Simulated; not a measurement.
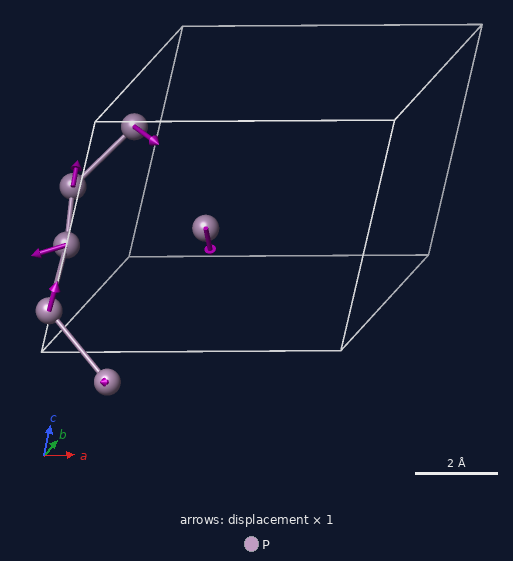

This is a relaxation of solid P (built on the random type) (coarse preliminary run). The starting structure is drawn; purple arrows show the displacements (the part carried along by the change of the cell is left out), at their true length.

The picture is a ball-and-stick view of the cell of the calculation, seen from a free direction.

Case: random cell without symmetry.

Level of theory: DFT PBE, scalar-relativistic, plane waves, PAW. (plane-wave cutoff 420 eV; k-point mesh 4 × 4 × 4; occupations gaussian; smearing width 0.1 eV; no spin polarisation; cell and atoms relaxed; force threshold 0.04 eV/Å; at most 70 steps)

**Describe the change and its energy.**

A P atom moves most relative to the cell: 1.07 Å roughly along [3 −3 −1]. The volume changes by −40.2 %, with a 7.324 → 5.969 Å (−18.5 %), b 5.564 → 4.942 Å (−11.2 %), c 5.979 → 4.695 Å (−21.5 %), α 74.1° → 94.4°, β 77.3° → 81.4°, γ 66.1° → 69.5°. Among the contacts that change: P–P 4.039 → 2.200 Å, P–P 3.299 → 2.280 Å, P–P 3.231 → 2.241 Å, P–P 3.222 → 2.345 Å. New bonds form: P–P (3.22 → 2.34 Å), P–P (3.23 → 2.24 Å), P–P (3.30 → 2.28 Å), P–P (4.04 → 2.20 Å). Bond angles that change, for instance: P–P–P 154.7° → 99.0°, P–P–P 131.2° → 96.4°, P–P–P 125.6° → 107.3°. The space group stays P1 (No. 1). The energy falls by 2111 meV per atom in 23 accepted moves (25 points after the start). Largest force component: 22 eV/Å at the start, 0.034 eV/Å at the end. The pressure goes from 6.06 to 0.03 GPa. The line search rejected the trial step at point 20 of the run. The SCF was repeated once at an unchanged geometry on a basis and grid sized afresh for the cell, which shifted the energy by 0.3 meV per atom at most.

Run time: the PBE cell relaxation behind this (6 atoms in its input) took 3.2 min of wall time on one thread (processor not recorded). The program was a development build.
